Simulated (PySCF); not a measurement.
**One shape, several levels: C2H5FInN**

Wanted: a comparison of 6 runs (HF/STO-3G, HF/3-21G, HF/def2-SVP, PBE/def2-SVP, TPSSh/def2-TZVP, MP2/STO-3G) of C2H5FInN. The job is set up through a Python script.

Program for the calculation: PySCF 2.14.0.

### Step 1. The system as given

The species is C2H5FInN (10 atoms), meant as a singlet with charge 0. Geometry: a GFN2-xTB relaxation, a rough one for these elements and not checked as a minimum.

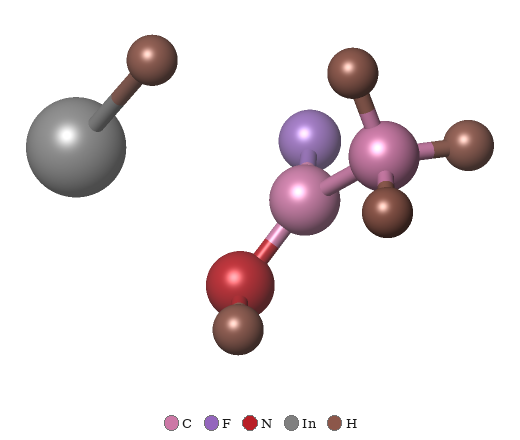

The structure, seen from a chosen angle (carbon pink, fluorine purple, nitrogen red, indium grey, hydrogen brown).

### Step 2. Energy and forces at HF/STO-3G (run 1)

mol.xyz

```xyz
10

C     -0.293720    -1.222280     0.108230
C     -0.484350     0.232450    -0.056900
F     -0.786330     0.580460    -1.331100
N     -0.516910     1.187040     0.761150
In     1.109200     2.533870    -0.907620
H     -1.120710    -1.759460    -0.353610
H      0.622870    -1.488830    -0.414970
H     -0.201630    -1.488410     1.156710
H     -0.302750     0.911040     1.713570
H      1.974320     0.514130    -0.675460
```

run.py

```python
# C[C]1(F)[NH][InH]1
from pyscf import gto, scf

mol = gto.M(
    atom='mol.xyz',
    spin=0,
    max_memory=1860,
    basis='sto-3g',
    verbose=3,
)

myscf = scf.RHF(mol)
myscf.conv_tol = 1e-10
myscf.kernel()
if not myscf.converged:
    myscf = myscf.newton().run(myscf.mo_coeff, myscf.mo_occ)

energy = myscf.e_tot
print(f'total energy: {energy:.8f} hartree')
grad = myscf.nuc_grad_method().kernel()
dip = myscf.dip_moment()
pop, q = myscf.mulliken_pop()
```

Run with:

```console
$ OMP_NUM_THREADS=1 python run.py
```

The program printed:

```text
converged SCF energy = -5912.21742118941
total energy: -5912.21742119 hartree
--------------- RHF gradients ---------------
         x                y                z
0 C    -0.0105608867     0.0386910610    -0.0035727235
1 C     0.0274917839    -0.0027862421     0.0191606992
2 F    -0.0097808194    -0.0067943582     0.0073617794
3 N    -0.0040499674    -0.0452068007     0.0035080180
4 In    -0.0234839132     0.0706591122    -0.0102431661
5 H    -0.0005844860    -0.0000617127    -0.0030083582
6 H     0.0001214108     0.0037122667    -0.0018269218
7 H     0.0011171082     0.0011414724     0.0012601054
8 H    -0.0060597069     0.0113323316    -0.0229938147
9 H     0.0257894768    -0.0706871302     0.0103543824
----------------------------------------------
Dipole moment(X, Y, Z, Debye): -1.52968, -2.65367,  1.68852
 ** Mulliken pop  **
pop of  0 C 1s            1.99192
pop of  0 C 2s            1.18252
pop of  0 C 2px           1.05783
pop of  0 C 2py           0.93271
pop of  0 C 2pz           1.04823
pop of  1 C 1s            1.99354
pop of  1 C 2s            1.08791
pop of  1 C 2px           0.87796
pop of  1 C 2py           0.94853
pop of  1 C 2pz           0.77499
pop of  2 F 1s            1.99904
pop of  2 F 2s            1.94160
pop of  2 F 2px           1.87873
pop of  2 F 2py           1.91107
pop of  2 F 2pz           1.39561
pop of  3 N 1s            1.99602
pop of  3 N 2s            1.63286
pop of  3 N 2px           1.21944
pop of  3 N 2py           1.45337
pop of  3 N 2pz           1.06985
pop of  4 In 1s           2.00000
pop of  4 In 2s           1.99995
pop of  4 In 3s           1.99974
pop of  4 In 4s           2.00133
pop of  4 In 5s           1.86372
pop of  4 In 2px          2.00007
pop of  4 In 2py          2.00005
pop of  4 In 2pz          2.00007
pop of  4 In 3px          1.99773
pop of  4 In 3py          1.99820
pop of  4 In 3pz          1.99766
pop of  4 In 4px          1.98718
pop of  4 In 4py          1.99136
pop of  4 In 4pz          1.98637
pop of  4 In 5px          0.16147
pop of  4 In 5py          0.65335
pop of  4 In 5pz          0.06942
pop of  4 In 3dxy         1.99993
pop of  4 In 3dyz         1.99999
pop of  4 In 3dz^2        1.99996
pop of  4 In 3dxz         1.99999
pop of  4 In 3dx2-y2      1.99994
pop of  4 In 4dxy         1.99781
pop of  4 In 4dyz         1.99965
pop of  4 In 4dz^2        1.99857
pop of  4 In 4dxz         1.99969
pop of  4 In 4dx2-y2      1.99810
pop of  5 H 1s            0.90571
pop of  6 H 1s            0.88475
pop of  7 H 1s            0.91311
pop of  8 H 1s            0.81650
pop of  9 H 1s            1.38492
 ** Mulliken atomic charges  **
charge of    0C =     -0.21321
charge of    1C =      0.31707
charge of    2F =     -0.12605
charge of    3N =     -0.37153
charge of    4In =      0.29870
charge of    5H =      0.09429
charge of    6H =      0.11525
charge of    7H =      0.08689
charge of    8H =      0.18350
charge of    9H =     -0.38492
```

Wall time 6 s (1 thread of Intel Xeon at 2.70GHz, shared host); peak memory 0.12 GiB.

### Step 3. Energy and gradient at HF/3-21G (run 2)

mol.xyz is that of step 2.

input.py

```python
from pyscf import gto

molecule = gto.M(
    atom='mol.xyz',
    charge=0,
    basis='3-21g',
    verbose=3,
    max_memory=1860,
)

mf = molecule.RHF()
mf.conv_tol = 1e-10
mf.kernel()
if not mf.converged:
    mf = mf.newton().run(mf.mo_coeff, mf.mo_occ)

etot = mf.e_tot
print('E(%s) = %.9f' % ('HF', etot))
grad = mf.nuc_grad_method().kernel()
mf.analyze()
```

Run with:

```console
$ OMP_NUM_THREADS=1 python input.py
```

The program printed:

```text
converged SCF energy = -5945.94416493289
[... 16 lines left out ...]
MO #7   energy= -26.2212544483231  occ= 2
[... 6 lines left out ...]
MO #14  energy= -17.4518643783591  occ= 2
[... 6 lines left out ...]
MO #21  energy= -3.42720474052025  occ= 2
[... 6 lines left out ...]
MO #28  energy= -1.05184110386293  occ= 2
[... 6 lines left out ...]
MO #35  energy= -0.63712863834943  occ= 2
[... 6 lines left out ...]
MO #42  energy= 0.0544289200812389 occ= 0
[... 6 lines left out ...]
MO #49  energy= 0.322345094716137  occ= 0
[... 6 lines left out ...]
MO #56  energy= 0.661301222580716  occ= 0
[... 6 lines left out ...]
MO #63  energy= 1.24935367021814   occ= 0
[... 6 lines left out ...]
MO #70  energy= 1.58414194921064   occ= 0
[... 6 lines left out ...]
MO #77  energy= 4.04410688145433   occ= 0
[... 11 lines left out ...]
Dipole moment(X, Y, Z, Debye): -1.77973, -3.45788,  2.66772
```

Wall time 6.3 s (1 thread of Intel Xeon at 2.70GHz, shared host); peak memory 0.15 GiB.

Runs 3 to 4 aren't shown in full; the table further down has their settings and results.

### Step 4. Energy and gradient at TPSSh/def2-TZVP (core potential) (run 5)

run.py

```python
# C[C]1(F)[NH][InH]1
import pyscf.grad
from pyscf import gto, dft

molecule = gto.M(
    atom='''
C     -0.555050    -2.309774     0.204525
C     -0.915289     0.439267    -0.107525
F     -1.485948     1.096910    -2.515414
N     -0.976818     2.243180     1.438365
In     2.096084     4.788320    -1.715153
H     -2.117835    -3.324898    -0.668226
H      1.177054    -2.813481    -0.784180
H     -0.381025    -2.812687     2.185865
H     -0.572115     1.721616     3.238178
H      3.730924     0.971565    -1.276434
''',
    verbose=3,
    unit='bohr',
    max_memory=1860,
    ecp={'In': 'def2-svp'},
    basis='def2-tzvp',
    charge=0,
)

mf = dft.RKS(molecule)
mf.xc = 'tpssh'
mf.grids.level = 5
mf.conv_tol = 1e-10
mf.kernel()
if not mf.converged:
    mf = mf.newton().run(mf.mo_coeff, mf.mo_occ)

e_tot = mf.e_tot
print('E(%s) = %.9f' % ('TPSSH', e_tot))
grad = mf.Gradients().kernel()
dip = mf.dip_moment()
pop, q = mf.mulliken_pop()
```

Run with:

```console
$ OMP_NUM_THREADS=1 python run.py
```

The program printed:

```text
converged SCF energy = -423.949030501328
[... 9 lines left out ...]
Dipole moment(X, Y, Z, Debye): -1.55260, -1.53785,  1.76108
[... 176 lines left out ...]
pop of  5 H 2s            0.46722
pop of  5 H 3s            0.10055
pop of  5 H 2px           0.00819
pop of  5 H 2py           0.00634
pop of  5 H 2pz           0.00556
pop of  6 H 1s            0.26950
pop of  6 H 2s            0.44689
pop of  6 H 3s            0.10071
pop of  6 H 2px           0.01047
pop of  6 H 2py           0.00486
pop of  6 H 2pz           0.00605
pop of  7 H 1s            0.27493
pop of  7 H 2s            0.47929
pop of  7 H 3s            0.10745
pop of  7 H 2px           0.00462
pop of  7 H 2py           0.00477
pop of  7 H 2pz           0.01080
pop of  8 H 1s            0.26845
pop of  8 H 2s            0.40710
pop of  8 H 3s            0.05562
pop of  8 H 2px           0.00902
pop of  8 H 2py           0.00985
pop of  8 H 2pz           0.01659
pop of  9 H 1s            0.20004
pop of  9 H 2s            0.55389
pop of  9 H 3s            0.56694
pop of  9 H 2px           0.00064
pop of  9 H 2py           0.00162
pop of  9 H 2pz           0.00014
 ** Mulliken atomic charges  **
charge of    0C =     -0.26267
charge of    1C =      0.19647
charge of    2F =     -0.17076
charge of    3N =     -0.35005
charge of    4In =      0.25752
charge of    5H =      0.13972
charge of    6H =      0.16152
charge of    7H =      0.11814
charge of    8H =      0.23338
charge of    9H =     -0.32327
```

Run time: 7.1 min. Hardware: 1 thread of Intel Xeon at 2.70GHz, shared host; peak memory 1.7 GiB.

### Step 5. Energy and forces at MP2/STO-3G (run 6)

run.py

```python
from pyscf import gto, mp

mol = gto.Mole()
mol.atom = [
    ('C', (-0.293720, -1.222280, 0.108230)),
    ('C', (-0.484350, 0.232450, -0.056900)),
    ('F', (-0.786330, 0.580460, -1.331100)),
    ('N', (-0.516910, 1.187040, 0.761150)),
    ('In', (1.109200, 2.533870, -0.907620)),
    ('H', (-1.120710, -1.759460, -0.353610)),
    ('H', (0.622870, -1.488830, -0.414970)),
    ('H', (-0.201630, -1.488410, 1.156710)),
    ('H', (-0.302750, 0.911040, 1.713570)),
    ('H', (1.974320, 0.514130, -0.675460)),
]
mol.max_memory = 1860
mol.basis = 'sto-3g'
mol.verbose = 4
mol.build()

mf = mol.RHF()
mf.conv_tol = 1e-10
mf.kernel()
if not mf.converged:
    mf = mf.newton().run(mf.mo_coeff, mf.mo_occ)

pt = mp.MP2(mf, frozen=22).run()
e_tot = pt.e_tot
print('E = %.10f Eh' % e_tot)
grad = pt.nuc_grad_method().kernel()
mf.analyze()
```

Run with:

```console
$ OMP_NUM_THREADS=1 python run.py
```

The program printed:

```text
PySCF version 2.14.0

[... 90 lines left out ...]
Two-electron Energy =                 2681.466515343762239
[... 7 lines left out ...]
MO #4   energy= -137.874789253425  occ= 2
[... 5 lines left out ...]
MO #10  energy= -24.575988940122   occ= 2
[... 5 lines left out ...]
MO #16  energy= -15.3549370190309  occ= 2
[... 5 lines left out ...]
MO #22  energy= -2.9351485758672   occ= 2
[... 5 lines left out ...]
MO #28  energy= -0.631912070708132 occ= 2
[... 5 lines left out ...]
MO #34  energy= -0.443742145290335 occ= 2
[... 5 lines left out ...]
MO #40  energy= -0.257211784721734 occ= 2
[... 5 lines left out ...]
MO #46  energy= 0.521739596616817  occ= 0
[... 5 lines left out ...]
MO #52  energy= 0.998913779374443  occ= 0
[... 26 lines left out ...]
pop of  4 In 5s           1.86192
pop of  4 In 2px          2.00000
pop of  4 In 2py          2.00000
pop of  4 In 2pz          2.00000
pop of  4 In 3px          1.99998
pop of  4 In 3py          1.99997
pop of  4 In 3pz          1.99998
pop of  4 In 4px          1.99816
pop of  4 In 4py          1.99889
pop of  4 In 4pz          1.99800
pop of  4 In 5px          0.16322
pop of  4 In 5py          0.67255
pop of  4 In 5pz          0.06421
pop of  4 In 3dxy         2.00000
pop of  4 In 3dyz         2.00000
pop of  4 In 3dz^2        2.00000
pop of  4 In 3dxz         2.00000
pop of  4 In 3dx2-y2      2.00000
pop of  4 In 4dxy         1.99814
pop of  4 In 4dyz         1.99971
pop of  4 In 4dz^2        1.99879
pop of  4 In 4dxz         1.99973
pop of  4 In 4dx2-y2      1.99840
pop of  5 H 1s            0.93700
pop of  6 H 1s            0.92009
pop of  7 H 1s            0.94308
pop of  8 H 1s            0.87162
pop of  9 H 1s            1.36386
 ** Mulliken atomic charges  **
charge of    0C =     -0.13277
charge of    1C =      0.26315
charge of    2F =     -0.08091
charge of    3N =     -0.26229
charge of    4In =      0.24846
charge of    5H =      0.06300
charge of    6H =      0.07991
charge of    7H =      0.05692
charge of    8H =      0.12838
charge of    9H =     -0.36386
Dipole moment(X, Y, Z, Debye): -1.52968, -2.65367,  1.68852
```

Run time: 14 s. Hardware: 1 thread of Intel Xeon at 2.70GHz, shared host; peak memory 0.25 GiB.

### Step 6. All runs side by side

| run | level | core potential | integration grid | energy (Eh) | dipole moment (D) of the reference | HOMO energy (eV) | LUMO energy (eV) | wall time |
| --- | --- | --- | --- | --- | --- | --- | --- | --- |
| 1 | HF/STO-3G | – | – | -5912.217421 | 3.50 | -3.01 | 6.58 | 6 s |
| 2 | HF/3-21G | – | – | -5945.944165 | 4.72 | -6.78 | 1.48 | 6.3 s |
| 3 | HF/def2-SVP (core potential) | def2-svp | – | -421.523098 | 3.69 | -7.14 | 1.38 | 16 s |
| 4 | PBE/def2-SVP (core potential) | def2-svp | 5 | -423.478006 | 3.02 | -4.18 | -1.83 | 68 s |
| 5 | TPSSh/def2-TZVP (core potential) | def2-svp | 5 | -423.949031 | 2.81 | -4.77 | -1.52 | 7.1 min |
| 6 | MP2/STO-3G | – | – | -5912.436925 | 3.50 | -3.01 | 6.58 | 14 s |

### Step 7. What came out

| quantity | value |
| --- | --- |
| run 6: total energy | -5912.43693 Eh |
| run 6: dipole moment (Hartree–Fock density) | 3.50 D |
| run 6: HOMO energy (Hartree–Fock orbitals) | -3.01 eV |
| run 6: LUMO energy (Hartree–Fock orbitals) | 6.58 eV |
| run 6: HOMO–LUMO gap (Hartree–Fock orbitals) | 9.59 eV |
| run 6: correlation energy (22 core orbitals frozen) | -219.5 mEh |
| run 6: largest force on an atom | 5.288 eV/Å |

Over runs 1, 2, 3, 4, 5 the dipole moment (its size) runs from 2.81 D (TPSSh/def2-TZVP) to 4.72 D (HF/3-21G). The two ends differ in method and basis and core potential. Over runs 1, 2, 3, 4, 5 the HOMO–LUMO gap runs from 2.35 eV (PBE/def2-SVP) to 9.59 eV (HF/STO-3G). Totals of different functionals can't be ranked against each other. Some runs of one species differ in core potentials or relativity; totals across that change don't compare. In runs 1, 6 the basis is minimal, so the values are rough. In runs 1, 2, 6 relativity is left out where basis or elements ask for it. All runs together took 8.9 min, the longest 7.1 min.
